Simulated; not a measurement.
## Single-point calculation of ZnS

The run: single-point calculation of ZnS (12 atoms in the cell). Method and program: DFT, PBE, plane waves, PAW, no spin polarisation.

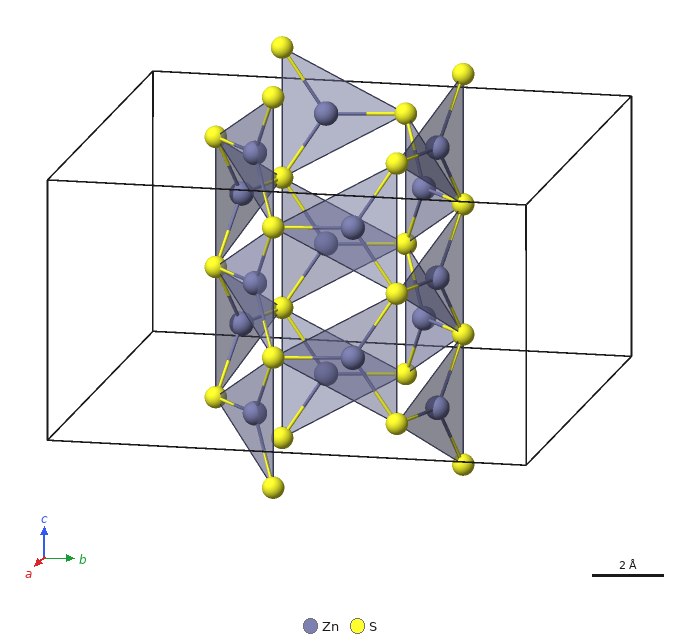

Fig. 1: The structure as given in the input (polyhedral view of the 2 repeat of the cell, with the vacuum cut short, seen slightly off an axis; polyhedra are completed across the faces of the cell).

The input:
```yaml
crystal:
  lattice:
    - [14.5, 0.0, 0.0]
    - [0.0, 15.1, 0.0]
    - [0.0, 0.0, 3.7937461677]
  atoms:
    - { symbol: Zn, position: [0.6952712459, 0.5679505627, 0.5] }
    - { symbol: Zn, position: [0.5363343286, 0.6963439648, 1.0] }
    - { symbol: Zn, position: [0.341077963, 0.6283904908, 0.5] }
    - { symbol: Zn, position: [0.3047287541, 0.4320494373, 1.0] }
    - { symbol: Zn, position: [0.4636656714, 0.3036560352, 0.5] }
    - { symbol: Zn, position: [0.658922037, 0.3716095092, 1.0] }
    - { symbol: S, position: [0.6846080629, 0.650349848, 1.0] }
    - { symbol: S, position: [0.4566845382, 0.728713212, 0.5] }
    - { symbol: S, position: [0.2720447918, 0.5783618277, 1.0] }
    - { symbol: S, position: [0.3153919371, 0.349650152, 0.5] }
    - { symbol: S, position: [0.5433154618, 0.271286788, 1.0] }
    - { symbol: S, position: [0.7279552082, 0.4216381723, 0.5] }
basis:
  ecutwfc: 420
kpoints:
  mp_grid: { grid: [1, 1, 18] }
hamiltonian:
  xc: pbe
  pseudopotentials: { kind: paw, source: dft }
scf:
  occupations: { method: gaussian, width: 0.05 }
  lower_state_search: "off"
output:
  forces: true
  eigenvalues: true
  stress: true
```

Command:
```bash
dft run input.yaml --threads 4 --pin off --max-ram 11264MiB --backend cpu --events-out ev --progress --plain --runs-dir out
```

The program's output:
```
Warning: basis.ecutwfc = 420 eV is below the records' recommended 660 eV, and the density's cutoff is lower with it unless basis.ecutrho_ratio is high enough to keep the records' density cutoff: compare with a run at a higher cutoff
Engine: dft, x86_64-unknown-linux-gnu
Pseudopotentials: kind: paw
Pseudopotential: Zn, paw, valence charge 20, recommended cutoff 660 eV (normal), Zn.paw
Pseudopotential: S, paw, valence charge 6, recommended cutoff 510 eV (normal), S.paw
Functional definition: PBE
  parameter kappa = 0.804
  parameter beta = 0.06672455060314922
  exchange = pbe_x(kappa = kappa, mu = beta*pi^2/3)
  correlation = pbe_c(beta = beta)
Crystal: 12 atoms, lattice volume = 830.641 Å³
Basis set: ecut = 420 eV, 16239 PW (Γ), exchange–correlation on 240×240×60 points (8 copies of the dense FFT grid, shifted against one another)
Bands: 94, of which v1, the nominal top of the filled ones, is band 78 counted from 1 (77 counted from 0)
Symmetry: 4 space group operations
Space group: P21/m (ITA 11), of the structure as read, at distance tolerance 9.4e-5 Å
k-points: 10 of 18
Non-local potential: Zn, projectors of the file, l = 0: 3, l = 1: 3, l = 2: 3, l = 3: 1
Non-local potential: S, projectors of the file, l = 0: 2, l = 1: 2, l = 2: 2
PAW form: soft (Blöchl's): semilocal exchange-correlation on the pseudo side does not see the compensation charge
PAW one-centre angular grid: Zn, 590 points (default); XC on 64 Gauss nodes
PAW one-centre angular grid: S, 110 points (default); XC on 64 Gauss nodes
Initial density: superposition of atomic densities (neutral atoms: chi_scale 0, normalization atom)
Initial wavefunctions: pseudopotential atomic-orbital guess
Functional: x = pbe(κ = 0.804, μ = 0.2195149727645171), c = pbe(β = 0.06672455060314922)
SCF iter   1: F=—  HF=-50316.450662 eV  |F-HF|=—  |Δ(HF+E_count)|=         —  Δρ=3.01e-2  dr2=1.28e1  ethr=3.10e-3  ⟨swp⟩=9.4  Hψ=4442  notcnv=0  defer=6
preconditioner: auto → Resta (q_TF=auto, 2.065 Å⁻¹)  ε∞=2.8  [insulator: Δε(μ)=3.045 eV  Ē_g=9.930 eV  σ=0.050 eV  W_gap=1.00  n_scr=118 (ndim 8)  ℏωp=13.4 eV  f_vac=0.638  D(μ)=0.00/eV (n_scr^D=0)  ε∞_Penn≈2.8  vacuum switching on, ρ_ref=7.2e-3 e/Å³]
SCF iter   2: F=—  HF=-50313.144201 eV  |F-HF|=—  |Δ(HF+E_count)|=    3.31e0  Δρ=2.23e-2  dr2=2.10e0  ethr=3.10e-3  ⟨swp⟩=3.0  Hψ=1897  notcnv=0  defer=88
SCF iter   3: F=—  HF=-50312.721783 eV  |F-HF|=—  |Δ(HF+E_count)|=   4.22e-1  Δρ=6.94e-3  dr2=3.72e-1  ethr=1.35e-3  ⟨swp⟩=2.0  Hψ=1832  notcnv=0  defer=48
automatic band count: iteration 3 solves 90 bands in place of 94: the levels show a gap, and the empty bands left out lie too high to hold charge; the band table lists the bands solved (type scf.n_extra_bands for more)
SCF iter   4: F=—  HF=-50312.669069 eV  |F-HF|=—  |Δ(HF+E_count)|=   5.27e-2  Δρ=3.41e-3  dr2=1.16e-1  ethr=2.38e-4  ⟨swp⟩=2.4  Hψ=1485  notcnv=0  defer=48
SCF iter   5: F=—  HF=-50312.659324 eV  |F-HF|=—  |Δ(HF+E_count)|=   9.75e-3  Δρ=7.83e-4  dr2=7.42e-3  ethr=7.43e-5  ⟨swp⟩=2.0  Hψ=1149  notcnv=0  defer=48
SCF iter   6: F=—  HF=-50312.659957 eV  |F-HF|=—  |Δ(HF+E_count)|=   6.33e-4  Δρ=1.58e-4  dr2=3.34e-4  ethr=4.76e-6  ⟨swp⟩=2.4  Hψ=1428  notcnv=0  defer=48
SCF iter   7: F=—  HF=-50312.660228 eV  |F-HF|=—  |Δ(HF+E_count)|=   2.71e-4  Δρ=4.81e-5  dr2=1.55e-5  ethr=2.14e-7  ⟨swp⟩=2.0  Hψ=1392  notcnv=0  defer=48
SCF iter   8: F=—  HF=-50312.659738 eV  |F-HF|=—  |Δ(HF+E_count)|=   4.90e-4  Δρ=4.36e-5  dr2=7.86e-6  ethr=9.91e-9  ⟨swp⟩=2.0  Hψ=1638  notcnv=0  defer=48
SCF iter   9: F=—  HF=-50312.659736 eV  |F-HF|=—  |Δ(HF+E_count)|=   2.43e-6  Δρ=8.72e-6  dr2=4.67e-7  ethr=5.04e-9  ⟨swp⟩=2.0  Hψ=1606  notcnv=0  defer=48
SCF iter  10: F=-50312.659736 eV  HF=-50312.659736 eV  |F-HF|=1.28e-8  |Δ(HF+E_count)|=   1.72e-7  Δρ=1.80e-6  dr2=4.77e-8  ethr=6.41e-11  ⟨swp⟩=14.1  Hψ=4179  notcnv=0
SCF 1 converged in 10 iterations: F = -50312.659736 eV  dr2 = 4.77e-8
  greatest PAW one-centre occupation: 1.001 electrons in one spin orbital (limit 2), on the Zn atom at site 4 (counted from 0), in its partial waves of l = 0
```

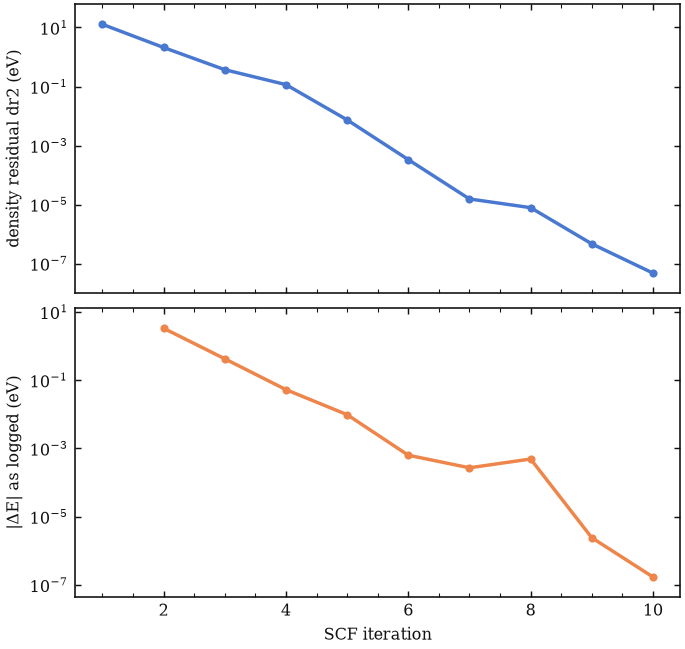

Fig. 2: Convergence of the self-consistent field: density residual dr2 and size of the energy change against the SCF iteration. The residual falls at every step.

```
SCF converged after 10 iterations
Free energy (F): -50312.659736 eV
Harris-Foulkes:  -50312.659736 eV  (|F-HF|=1.28e-8)
Internal energy: -50312.659736 eV  (E = F + TS)
E sigma→0 (E₀):  -50312.659736 eV
Fermi energy:    -0.997999 eV
--- Per-component energies (eV) ---
  E_band       = -5292.613861
  E_kinetic    = 3922.514987
  E_local      = -98793.788148  (includes V_loc(G=0)·N_el)
  E_nonlocal   = 6022.328891
  E_hartree    = 43921.540330
  E_xc         = -1323.790733
  E_vxc        = -1623.879630  (∫ρ·V_xc dr)
  E_paw        = -13966.571878  (= ΣΔE_a)
  E_vpaw       = -2662.879866  (= ΣTr[D̂ρ^β])
  E_aug_tail   = 0.003795  (compensation charges beyond the density's cutoff)
  E_ewald      = 9905.103021
  E_smearing   = -0.000000  (= −TS)
  E_closure    = 0.000000  (closes the sum)
  Σ components = -50312.659736   (vs F -50312.659736, Δ=0.00e0)
--- Forces (eV/Å), atoms counted from 1 ---
  atom   1  Zn     0.00335116    -0.00784618    -0.00000000
  atom   2  Zn     0.00877183    -0.00058927    -0.00000000
  atom   3  Zn     0.00459952     0.00719882     0.00000000
  atom   4  Zn    -0.00335116     0.00784618     0.00000000
  atom   5  Zn    -0.00877183     0.00058927     0.00000000
  atom   6  Zn    -0.00459952    -0.00719882    -0.00000000
  atom   7  S      0.00808847     0.01633067     0.00000000
  atom   8  S     -0.01012222     0.01532831     0.00000000
  atom   9  S     -0.01817351    -0.00104745    -0.00000000
  atom  10  S     -0.00808847    -0.01633067    -0.00000000
  atom  11  S      0.01012222    -0.01532831    -0.00000000
  atom  12  S      0.01817351     0.00104745     0.00000000
  max |Σ_I F_I| component: 3.47e-18 eV/Å
--- Stress (GPa, compression-positive) ---
        0.026862      -0.000361      -0.000000
       -0.000360       0.025018       0.000000
       -0.000000       0.000000       0.055806
  P = ⅓ Tr σ = 0.0359 GPa (0.359 kbar)
--- Band table (eV; the first three rows and the last of 10) ---
  k-point 0: bands = ["-127.3631", "-127.3625", "-127.3624", "-127.3619", "-127.3608", "-127.3591", "-81.6379", "-81.6367", "-81.6359", "-81.6343", "-81.6342", "-81.6329", "-81.4879", "-81.4871", "-81.4867", "-81.4845", "-81.4842", "-81.4841", "-81.4838", "-81.4836", "-81.4828", "-81.4827", "-81.4826", "-81.4819", "-14.6688", "-14.5070", "-14.5061", "-14.1627", "-14.1618", "-13.9771", "-8.7964", "-8.7131", "-8.7116", "-8.6823", "-8.6793", "-8.6741", "-8.6237", "-8.6218", "-8.5371", "-8.5272", "-8.5240", "-8.4188", "-8.4131", "-8.4004", "-8.3983", "-8.3029", "-8.3013", "-8.2764", "-8.2657", "-8.2627", "-8.2551", "-8.2434", "-8.2407", "-8.2316", "-8.1967", "-8.1882", "-8.1848", "-8.1684", "-8.1683", "-8.1657", "-6.3943", "-5.7835", "-5.7832", "-5.2263", "-5.0145", "-5.0129", "-3.7916", "-3.4711", "-3.4709", "-3.4487", "-3.4482", "-3.2491", "-3.2461", "-2.8835", "-2.8339", "-2.7311", "-2.7303", "-2.3402", "0.3442", "1.1745", "1.1801", "1.1864", "1.7273", "1.7301", "1.7720", "2.5728", "2.5792", "2.9366", "2.9795", "3.1801"]
  k-point 1: bands = ["-127.3630", "-127.3629", "-127.3625", "-127.3614", "-127.3612", "-127.3586", "-81.6378", "-81.6370", "-81.6360", "-81.6348", "-81.6341", "-81.6334", "-81.4885", "-81.4875", "-81.4864", "-81.4846", "-81.4842", "-81.4838", "-81.4836", "-81.4832", "-81.4828", "-81.4822", "-81.4820", "-81.4818", "-14.6545", "-14.4945", "-14.4935", "-14.1543", "-14.1534", "-13.9714", "-8.7971", "-8.7206", "-8.7201", "-8.6676", "-8.6672", "-8.6652", "-8.6273", "-8.6258", "-8.5429", "-8.5160", "-8.5157", "-8.4259", "-8.3995", "-8.3992", "-8.3982", "-8.3069", "-8.3048", "-8.2757", "-8.2648", "-8.2639", "-8.2539", "-8.2434", "-8.2424", "-8.2350", "-8.1974", "-8.1850", "-8.1828", "-8.1649", "-8.1633", "-8.1574", "-6.3796", "-5.7780", "-5.7775", "-5.2069", "-5.0082", "-5.0065", "-3.9085", "-3.5672", "-3.5663", "-3.4975", "-3.4974", "-3.2357", "-3.2328", "-2.8813", "-2.8744", "-2.8233", "-2.8226", "-2.4718", "0.4598", "1.1935", "1.2822", "1.2889", "1.8591", "1.8633", "1.9120", "2.5517", "2.5584", "2.9674", "2.9835", "3.1864"]
  k-point 2: bands = ["-127.3654", "-127.3634", "-127.3626", "-127.3619", "-127.3608", "-127.3591", "-81.6379", "-81.6375", "-81.6364", "-81.6352", "-81.6352", "-81.6342", "-81.4891", "-81.4887", "-81.4866", "-81.4855", "-81.4852", "-81.4845", "-81.4835", "-81.4833", "-81.4823", "-81.4819", "-81.4818", "-81.4812", "-14.6123", "-14.4575", "-14.4566", "-14.1302", "-14.1294", "-13.9554", "-8.8007", "-8.7316", "-8.7300", "-8.6481", "-8.6391", "-8.6380", "-8.6318", "-8.6305", "-8.5546", "-8.4984", "-8.4966", "-8.4283", "-8.3976", "-8.3964", "-8.3831", "-8.3167", "-8.3143", "-8.2789", "-8.2680", "-8.2661", "-8.2540", "-8.2463", "-8.2455", "-8.2444", "-8.1976", "-8.1774", "-8.1756", "-8.1523", "-8.1510", "-8.1265", "-6.3372", "-5.7667", "-5.7662", "-5.1539", "-4.9993", "-4.9977", "-4.2137", "-3.8580", "-3.8569", "-3.6004", "-3.6002", "-3.2118", "-3.2088", "-3.0484", "-3.0196", "-3.0191", "-2.8767", "-2.7339", "0.7259", "1.2546", "1.5228", "1.5303", "2.1791", "2.1889", "2.2487", "2.4923", "2.4996", "2.9967", "3.0753", "3.2019"]
  k-point 9: bands = ["-127.3650", "-127.3650", "-127.3639", "-127.3639", "-127.3625", "-127.3625", "-81.6379", "-81.6379", "-81.6377", "-81.6377", "-81.6355", "-81.6355", "-81.4883", "-81.4883", "-81.4876", "-81.4876", "-81.4869", "-81.4869", "-81.4839", "-81.4839", "-81.4823", "-81.4823", "-81.4818", "-81.4818", "-13.9619", "-13.9619", "-13.9553", "-13.9553", "-13.9543", "-13.9543", "-8.6778", "-8.6778", "-8.6167", "-8.6167", "-8.6159", "-8.6159", "-8.4251", "-8.4251", "-8.4244", "-8.4244", "-8.4063", "-8.4063", "-8.3644", "-8.3644", "-8.3597", "-8.3597", "-8.3593", "-8.3593", "-8.2504", "-8.2504", "-8.2493", "-8.2493", "-8.2427", "-8.2427", "-8.0251", "-8.0251", "-8.0242", "-8.0242", "-7.9995", "-7.9995", "-6.5315", "-6.5315", "-6.5306", "-6.5306", "-6.2861", "-6.2861", "-4.5880", "-4.5880", "-4.1046", "-4.1046", "-4.1044", "-4.1044", "-3.3946", "-3.3946", "-3.3935", "-3.3935", "-3.3911", "-3.3911", "1.6900", "1.6900", "1.9583", "1.9583", "1.9603", "1.9603", "2.2226", "2.2226", "2.2273", "2.2273", "2.8783", "2.8783"]
```

Summary:

| quantity | value |
| --- | --- |
| outcome | converged |
| electrons treated | 156 |
| free energy | −50312.6597 eV |
| Fermi energy | −0.998 eV |
| gap on the k-point mesh | 2.68 eV |
| largest force (length of the vector) | 0.018 eV/Å |
| hardware | 4 threads of AMD EPYC (Zen 5), 32 GiB of memory available, shared host |
| wall time | 7.5 s (CPU time 29 s) |
| peak memory | 2.4 GiB |

Settings chosen away from the usual ones: kpoints.mp_grid.grid set to [1, 1, 18] (from [1, 1, 12]); scf.lower_state_search set to off; hamiltonian.pseudopotentials set to {"kind": "paw", "source": "dft"}. These settings are looser than, or depart from, a standard set-up, so the numbers are not reference values for this system. The program warns: the cutoff is below the recommended one.
